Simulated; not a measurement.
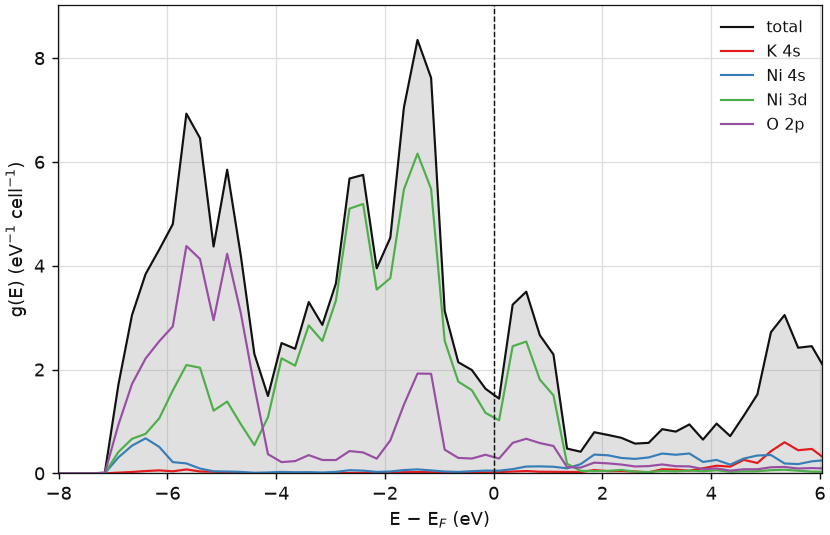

Density of states. Energies are counted from the Fermi level. The partial curves are projected on Löwdin-orthogonalised atomic shells; they sum to less than the total at higher energies, where shells without a projector contribute.

Calculation on KNi$_{2}$O$_{2}$, space group P1 (No. 1), 5 atoms in the cell, a cell with substituted atoms.

DFT with r2SCAN, PAW plane waves, spin-orbit coupling, 6×5×3 k mesh, 500 eV cutoff.

> What is the density of states at the Fermi level?

It is a metal. The density of states at the Fermi level is about 1.5 per eV and cell (mean within 0.25 eV), or 0.31 per atom.

> Which states dominate at the Fermi level?

By projected weight, the states within 0.3 eV of the Fermi level are Ni 3d (75 %) and O 2p (20 %).

> Where is the centre of the Ni 3d band?

Over the range shown, the centre of the Ni 3d weight lies 2.3 eV below the Fermi level, and about 85 % of the shell is filled.

The run is magnetic, with a net spin moment of 3.0 μB a cell, so time reversal doesn't pair the spinor levels. The structure was built from a prototype or by substitution, so it need not be a known phase. The atoms aren't at rest in this cell (largest force 1.6 eV/Å), so the relaxed material can differ.

Time and hardware: the run behind this (5 atoms in its input) took 4.7 min of wall time on 2 threads (processor not recorded). The program was a development build.
